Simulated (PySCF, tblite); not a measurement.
**C₃H₇BCl₂Ge: geometry, infrared bands and NMR shifts**

What infrared bands and NMR shifts should C₃H₇BCl₂Ge (`C=C[CH2][GeH2][B](Cl)Cl`) show?

Computed with tblite 0.8.0 and PySCF 2.14.0, with density-fitted response routines of our own, on a single molecule in the gas phase. Atoms count from 0, in the outputs and in this text.

## (1) Starting geometry

14 atoms, charge 0, multiplicity 1; geometry from: force field or distance geometry start.

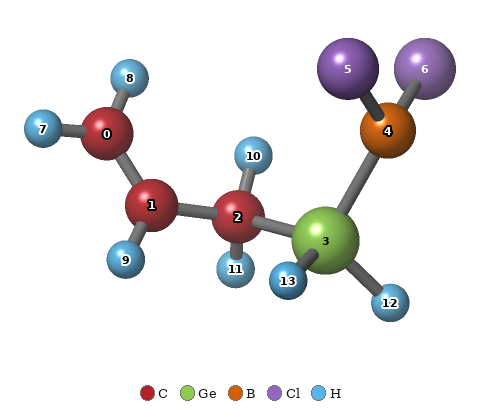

The starting geometry (carbon red, germanium green, boron orange, chlorine purple, hydrogen blue), atoms numbered.

## (2) Relaxing the molecule with GFN2-xTB

The job: settings as JSON, then the geometry in Å.

```
{"job": {"kind": "relax", "xc": "GFN2-xTB", "basis": "xTB"}, "charge": 0, "multiplicity": 1}
C     -1.792100     1.481800     0.065800
C     -1.530400     0.188500    -0.060700
C     -0.394800    -0.347300    -0.863300
Ge     0.865300    -1.350500     0.196400
B      2.421600    -0.149100     0.658400
Cl     2.319200     0.747300     2.254100
Cl     3.163700     0.768500    -0.777600
H     -2.640700     1.821600     0.691100
H     -1.204400     2.245600    -0.435800
H     -2.151700    -0.543800     0.477800
H      0.119100     0.537500    -1.317500
H     -0.793300    -0.975300    -1.702100
H      1.397300    -2.501000    -0.696800
H      0.220600    -1.924300     1.488000
```

Started as:

```sh
$ OMP_NUM_THREADS=1 python probes_run.py task.json out
```

The driver reads the jobs from task.json and runs them one after another.

The program printed:

```text
step      E/eV     max force
  0    -605.23403    2.339
  1    -605.51243    1.694
  2    -605.72047    0.856
  3    -605.74858    0.754
  4    -605.79011    0.491
  5    -605.80413    0.361
  6    -605.82061    0.291
  7    -605.82733    0.265
  8    -605.83275    0.197
  9    -605.83604    0.189
 10    -605.83916    0.182
 11    -605.84207    0.161
 12    -605.84495    0.170
 13    -605.84772    0.173
 14    -605.85055    0.152
 15    -605.85318    0.138
 16    -605.85544    0.142
 17    -605.85769    0.156
 18    -605.86040    0.152
 19    -605.86357    0.173
 20    -605.86709    0.159
 21    -605.87092    0.172
 22    -605.87481    0.169
 23    -605.87824    0.138
 24    -605.88070    0.135
 25    -605.88207    0.093
 26    -605.88283    0.097
 27    -605.88349    0.077
 28    -605.88419    0.080
 29    -605.88488    0.070
 30    -605.88549    0.065
 31    -605.88604    0.065
 32    -605.88656    0.061
 33    -605.88709    0.061
 34    -605.88766    0.079
 35    -605.88829    0.084
 36    -605.88885    0.069
 37    -605.88927    0.054
 38    -605.88964    0.067
 39    -605.89009    0.070
 40    -605.89064    0.064
 41    -605.89116    0.050
 42    -605.89153    0.042
 43    -605.89182    0.039
 44    -605.89214    0.053
 45    -605.89259    0.065
 46    -605.89307    0.052
 47    -605.89348    0.045
 48    -605.89386    0.050
 49    -605.89434    0.066
 50    -605.89499    0.076
 51    -605.89565    0.057
 52    -605.89616    0.056
 53    -605.89654    0.046
 54    -605.89692    0.069
 55    -605.89739    0.072
 56    -605.89792    0.051
 57    -605.89839    0.051
 58    -605.89888    0.062
 59    -605.89953    0.079
 60    -605.90051    0.115
 61    -605.90183    0.087
 62    -605.90327    0.081
 63    -605.90425    0.077
 64    -605.90542    0.097
 65    -605.90700    0.105
 66    -605.90927    0.117
 67    -605.91123    0.135
 68    -605.91279    0.100
 69    -605.91402    0.114
 70    -605.91553    0.101
 71    -605.91794    0.082
 72    -605.91999    0.080
 73    -605.92097    0.084
 74    -605.92147    0.059
 75    -605.92191    0.052
 76    -605.92237    0.046
 77    -605.92300    0.045
 78    -605.92346    0.052
 79    -605.92389    0.055
 80    -605.92421    0.043
 81    -605.92444    0.035
 82    -605.92456    0.020
 83    -605.92461    0.012
 84    -605.92464    0.013
 85    -605.92466    0.012
 86    -605.92469    0.013
 87    -605.92473    0.014
 88    -605.92478    0.017
 89    -605.92482    0.018
 90    -605.92485    0.015
 91    -605.92489    0.011
 92    -605.92492    0.016
 93    -605.92496    0.017
 94    -605.92502    0.018
 95    -605.92508    0.019
 96    -605.92513    0.016
 97    -605.92517    0.013
 98    -605.92519    0.012
 99    -605.92522    0.010
```

Relaxation path: (not every step is listed)

```
step  energy from step 0 (eV)  largest force (eV/Å)
   0                   0.0000                2.3386
   1                  -0.2784                1.6939
   2                  -0.4864                0.8558
   3                  -0.5145                0.7543
   4                  -0.5561                0.4909
   5                  -0.5701                0.3610
   6                  -0.5866                0.2909
   7                  -0.5933                0.2647
   8                  -0.5987                0.1967
  16                  -0.6214                0.1415
  24                  -0.6467                0.1346
  32                  -0.6525                0.0613
  40                  -0.6566                0.0645
  48                  -0.6598                0.0498
  56                  -0.6639                0.0515
  64                  -0.6714                0.0974
  72                  -0.6860                0.0803
  80                  -0.6902                0.0429
  88                  -0.6908                0.0170
  94                  -0.6910                0.0177
  95                  -0.6911                0.0192
  96                  -0.6911                0.0155
  97                  -0.6911                0.0127
  98                  -0.6912                0.0122
  99                  -0.6912                0.0095
```

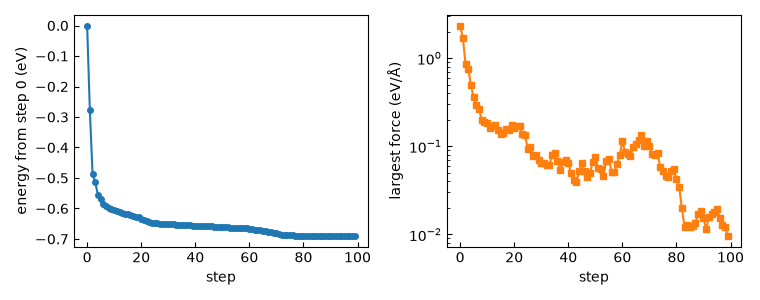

Energy and force, step by step.

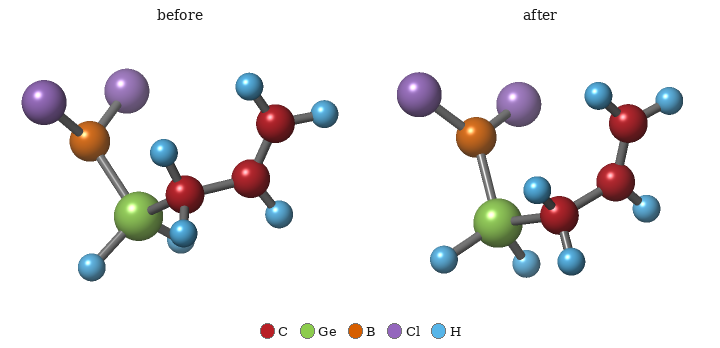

The geometry before (left) and after (right).

Distances of close pairs at the start and the end, largest changes first:

```
   bond  before (Å)  after (Å)  change (Å)
 B4–Cl6       1.859      1.707      -0.152
 B4–Cl5       1.833      1.705      -0.128
 C2–Ge3       1.928      2.003      +0.075
Ge3–H13       1.553      1.502      -0.052
Ge3–H12       1.551      1.504      -0.047
 C2–H11       1.121      1.090      -0.031
  C0–H7       1.108      1.077      -0.031
 C2–H10       1.119      1.091      -0.029
```

The next job starts from the end point, and lists it.

## (3) Harmonic vibrations with GFN2-xTB

The job: settings as JSON, then the geometry in Å.

```
{"job": {"kind": "ir", "xc": "GFN2-xTB", "basis": "xTB"}, "charge": 0, "multiplicity": 1}
C     -1.463937     1.564922     0.071850
C     -1.456386     0.243743     0.033381
C     -0.655984    -0.565670    -0.922323
Ge     0.952878    -1.325807    -0.002602
B      2.056924     0.188208     0.768732
Cl     1.750703     0.752565     2.348473
Cl     3.213726     1.001936    -0.187292
H     -2.046701     2.112751     0.792650
H     -0.895153     2.154415    -0.630171
H     -2.036933    -0.322326     0.751058
H     -0.310275     0.049806    -1.753588
H     -1.251406    -1.385366    -1.324043
H      1.676366    -2.178795    -1.008091
H      0.465500    -2.290855     1.039800
```

The program printed:

```text
mode    cm-1     km/mol
  1       9.5      0.02
  2      35.6      0.05
  3      52.7      0.09
  4      93.8      0.36
  5     116.8      1.71
  6     187.4      1.42
  7     197.0      6.91
  8     340.9      2.33
  9     356.2      2.03
 10     385.2     19.96
 11     413.4     17.97
 12     515.6     16.36
 13     604.8      5.24
 14     631.4    131.55
 15     701.8     19.51
 16     765.2     55.76
 17     786.5     74.74
 18     799.3     78.66
 19     855.2    177.40
 20     884.9      9.96
 21     949.7      6.81
 22    1011.7      9.83
 23    1037.8     25.38
 24    1151.5     33.00
 25    1183.1      1.84
 26    1288.4      2.44
 27    1408.8      2.91
 28    1442.3      2.15
 29    1704.0     16.42
 30    1966.3    292.85
 31    2024.7    469.75
 32    2967.0     30.16
 33    2970.6     16.19
 34    3045.3     29.48
 35    3088.8     26.58
 36    3122.9     38.53
```

Which atoms move in the most intense modes:

```
cm⁻¹  km/mol                                  atoms
 631   131.6                     H12 44 %, H13 34 %
 765    55.8                                B4 75 %
 786    74.7                                B4 77 %
 799    78.7  H11 23 %, C2 22 %, H10 19 %, H13 14 %
 855   177.4                     H13 49 %, H12 47 %
1966   292.9                     H12 66 %, H13 33 %
2025   469.8                     H13 65 %, H12 33 %
3123    38.5                       H7 76 %, H8 13 %
```

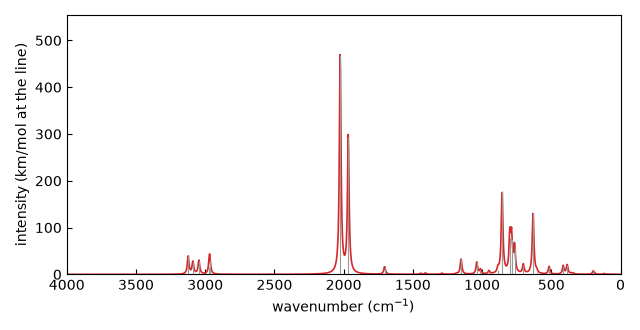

The infrared spectrum from these modes, unscaled. Lines are broadened to a width of 14 cm⁻¹ (Lorentzian).

## (4) Shielding tensors: PBE0/pcSseg-1

The job, as its differences from that of step 3:

```diff
@@ -1,2 +1,2 @@
-{"job": {"kind": "ir", "xc": "GFN2-xTB", "basis": "xTB"}, "charge": 0, "multiplicity": 1}
+{"job": {"kind": "nmr", "xc": "PBE0", "basis": "pcSseg-1"}, "charge": 0, "multiplicity": 1}
 C     -1.463937     1.564922     0.071850
```

With the program's defaults for keys left out, this is: GIAO PBE0/pcSseg-1 NMR shielding, non-relativistic, gas phase.

The program printed:

```text
coarse grid: 58072 points
cycle   1  E = -3139.7331900471  dE =  1.186e-01  |g| = 9.039e-01  |ddm| = 3.509e+00
cycle   2  E = -3139.6953176115  dE =  3.787e-02  |g| = 9.438e-01  |ddm| = 1.049e+00
cycle   3  E = -3139.8072709735  dE = -1.120e-01  |g| = 1.064e-01  |ddm| = 7.079e-01
cycle   4  E = -3139.8095815624  dE = -2.311e-03  |g| = 4.319e-02  |ddm| = 1.351e-01
cycle   5  E = -3139.8100775990  dE = -4.960e-04  |g| = 6.384e-03  |ddm| = 4.222e-02
cycle   6  E = -3139.8100871585  dE = -9.560e-06  |g| = 1.437e-03  |ddm| = 8.671e-03
final grid: 118968 points
cycle   7  E = -3139.8100940382  dE =  3.201e-08  |g| = 1.593e-03  |ddm| = 3.730e-03
cycle   8  E = -3139.8100936087  dE =  4.294e-07  |g| = 2.106e-03  |ddm| = 3.267e-03
cycle   9  E = -3139.8100946279  dE = -1.019e-06  |g| = 2.491e-04  |ddm| = 1.762e-03
cycle  10  E = -3139.8100946422  dE = -1.426e-08  |g| = 6.488e-05  |ddm| = 2.461e-04
cycle  11  E = -3139.8100946432  dE = -1.015e-09  |g| = 3.643e-06  |ddm| = 5.605e-05
cycle  12  E = -3139.8100946432  dE = -4.547e-13  |g| = 2.366e-06  |ddm| = 7.186e-06
converged SCF energy = -3139.8100946432

GIAO shielding tensors (ppm)
atom      isotropic    diamagn.    paramagn.     s11        s22        s33       span
  0 C       68.322     254.565    -186.243    -42.421     89.403    157.985    200.406
  1 C       41.558     256.769    -215.212    -82.833     45.887    161.618    244.451
  2 C      162.064     249.811     -87.747    144.071    157.760    184.362     40.291
  3 Ge    1560.749    2755.242   -1194.493   1523.550   1552.370   1606.327     82.777
  4 B       25.026     192.530    -167.504    -45.000     23.684     96.393    141.394
  5 Cl     528.781    1148.175    -619.394    121.203    576.144    888.996    767.793
  6 Cl     561.195    1147.734    -586.540    175.147    611.210    897.227    722.080
  7 H       26.585      29.748      -3.163     23.219     26.093     30.444      7.225
  8 H       26.555      31.918      -5.363     22.511     26.317     30.838      8.327
  9 H       25.424      31.675      -6.251     22.547     25.383     28.341      5.794
 10 H       29.514      31.570      -2.056     26.125     27.773     34.643      8.517
 11 H       29.634      30.075      -0.441     24.945     27.283     36.674     11.729
 12 H       27.850      29.364      -1.514     21.368     22.598     39.585     18.217
 13 H       28.030      29.624      -1.593     22.018     22.969     39.104     17.086
```

It took 99 s on 1 thread of Intel Xeon at 2.50GHz, shared host; peak memory 0.79 GiB.

Shifts follow as δ = σ(reference) − σ, with reference shieldings (ppm) from runs at the same level and on the same kind of geometry: ¹H TMS 31.72, ¹³C TMS 186.9, ¹¹B BF3·OEt2 100.1, ⁷³Ge GeMe4 1331, ³⁵Cl HCl 950. The references are single molecules in the gas phase. Atoms listed in one row are averaged.

```
   atoms                                  environment  σ (ppm)  δ (ppm)
      C1                                    alkene CH     41.6    145.4
      C0                         terminal =CH2 carbon     68.3    118.6
      C2                 allylic sp3 CH2 bonded to Ge    162.1     24.9
      H9                     hydrogen on an alkene CH    25.42     6.29
      H8           hydrogen on a terminal =CH2 carbon    26.56     5.16
      H7           hydrogen on a terminal =CH2 carbon    26.59     5.13
H12, H13       hydrogen on a germanium bonded to C, B    27.94     3.78
H10, H11  hydrogen on an allylic sp3 CH2 bonded to Ge    29.57     2.14
     Ge3                germanium bonded to C, B, 2 H     1561     -230
      B4                     boron bonded to 2 Cl, Ge     25.0     75.0
Cl5, Cl6                         chlorine bonded to B      545      405
```

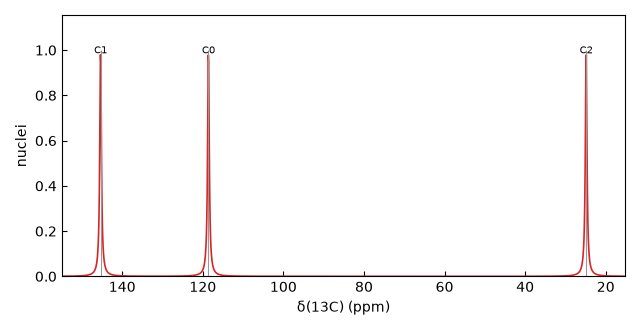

¹³C lines at the computed shifts, without couplings. Lines are broadened to a width of 0.48 ppm (Lorentzian).

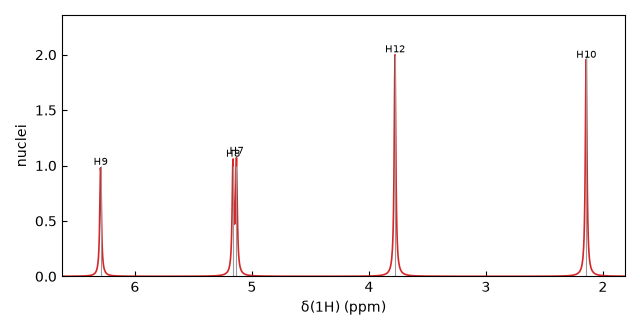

¹H lines at the computed shifts, without couplings. Lines are broadened to a width of 0.02 ppm (Lorentzian).

Charges from the same density, by scheme (e):

```
   atoms  Mulliken    IAO  Hirshfeld  ESP fit
      C0     -0.15  -0.34      -0.12    -0.54
      C1     -0.23  -0.13      -0.04    -0.02
      C2     -0.41  -0.48      -0.14    -0.38
     Ge3      0.22   0.48       0.24     0.29
      B4      0.20  -0.11       0.08     0.12
Cl5, Cl6     -0.14   0.00      -0.04    -0.07
```

Hirshfeld charges:

C0 -0.12; C1 -0.04; C2 -0.14; Ge3 0.24; B4 0.08; Cl5 -0.04; Cl6 -0.04; H7 0.04; H8 0.04; H9 0.04; H10 0.04; H11 0.04; H12 -0.08; H13 -0.08

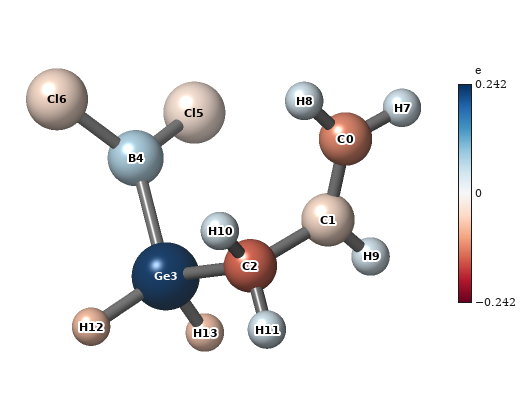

Hirshfeld charges, as colours on the atoms.

Mayer bond orders: C0–C1 1.96, C1–C2 1.03, C2–Ge3 0.93, Ge3–B4 0.90, B4–Cl5 1.19, B4–Cl6 1.19.

## (5) Summary of results

| quantity | value |
| --- | --- |
| strongest single infrared mode (GFN2-xTB) | 2025 cm⁻¹, 470 km/mol |
| zero-point energy (GFN2-xTB) | 55.9 kcal/mol |
| ¹³C shifts against TMS (PBE0/pcSseg-1) | 145.4, 118.6, 24.9 ppm |
| ¹H shifts against TMS (PBE0/pcSseg-1, means over atoms taken as alike) | 6.29, 5.16, 5.13, 3.78, 2.14 ppm |
| ⁷³Ge shifts against GeMe4 (PBE0/pcSseg-1) | -230 ppm |
| ¹¹B shifts against BF3·OEt2 (PBE0/pcSseg-1) | 75.0 ppm |
| ³⁵Cl shifts against HCl (PBE0/pcSseg-1, means over atoms taken as alike) | 405 ppm |

Relaxing lowered the energy by 0.691 eV in 99 steps; the close pair that moved most is B4–Cl6, from 1.859 to 1.707 Å. All 36 modes are real, so the xTB geometry is a minimum. The strongest single mode, at 2025 cm⁻¹, moves mainly H13 and H12. Unscaled tight-binding wavenumbers are off by several per cent, some by more. Its intensities can rank the bands wrongly. The most deshielded carbon is C1 (alkene CH), at 145.4 ppm: the olefinic region. The most deshielded hydrogen is H9 (hydrogen on an alkene CH), at 6.29 ppm: olefinic region. At PBE0/pcSseg-1: The widest tensor belongs to Cl5, Cl6: span 745 ppm, with a paramagnetic part of -603 ppm. Spin-orbit coupling is left out, which matters for shieldings and couplings at and beside the heavy atoms.
